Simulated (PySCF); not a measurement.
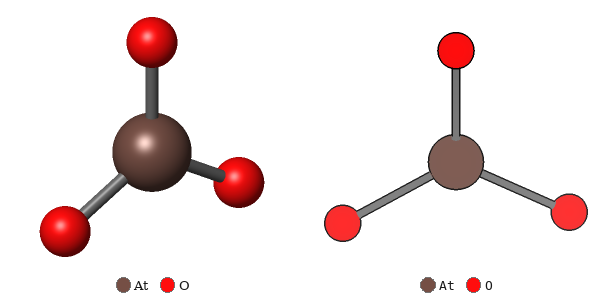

The picture comes from a calculation with PySCF.

Two views of one molecule.

Charge +1, singlet.

### Which formula does it have?

AtO3(+), 4 atoms: 1 astatine and 3 oxygen.

### Give the symmetry (Schoenflies symbol).

D3h.

This isn't the lowest structure that the search found: a singlet minimum of Cs symmetry lies 216 kJ/mol lower at the level of the geometry.

Timing: one of the runs behind this, made with PySCF (4 atoms in its input), needed 42 s (wall time) on 2 threads of Arm Neoverse V2. The host was shared with other jobs, which can slow a run.
